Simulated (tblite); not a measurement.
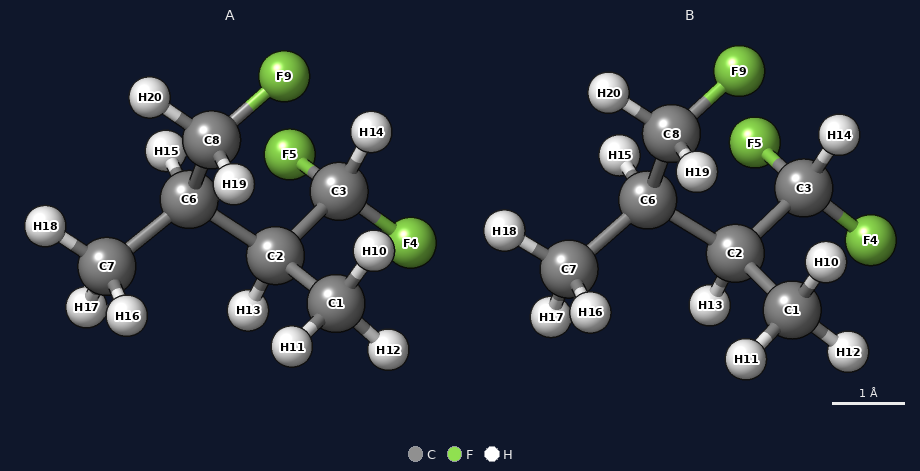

Two geometries of C$_{6}$H$_{11}$F$_{3}$, drawn at one scale. One is the start of a relaxation, the other its converged end. Style: ball-and-stick. Shown at a tilt.

Method: GFN2-xTB geometry optimisation, gas phase (tblite). 

**Which one is relaxed?**

Structure A is the relaxed one. The atom that moves furthest after the best rigid fit is H11 (0.25 Å). By element the largest moves are H 0.25 Å, F 0.24 Å, C 0.12 Å. Some distances before and after: C8–F9 1.349 → 1.375 Å, C7–H16 1.107 → 1.087 Å, C1–C2 1.546 → 1.527 Å, C1–H10 1.104 → 1.087 Å. Among the angles between lasting bonds that change: C1–C2–H13 106.0° → 108.8°, C3–C2–C6 113.1° → 110.6°, C6–C8–F9 109.9° → 111.9°. After 71 geometry steps the energy has fallen by 1.87 kcal/mol. The run took 0.48 s on 1 thread of Arm Neoverse V1, with other jobs on the host.
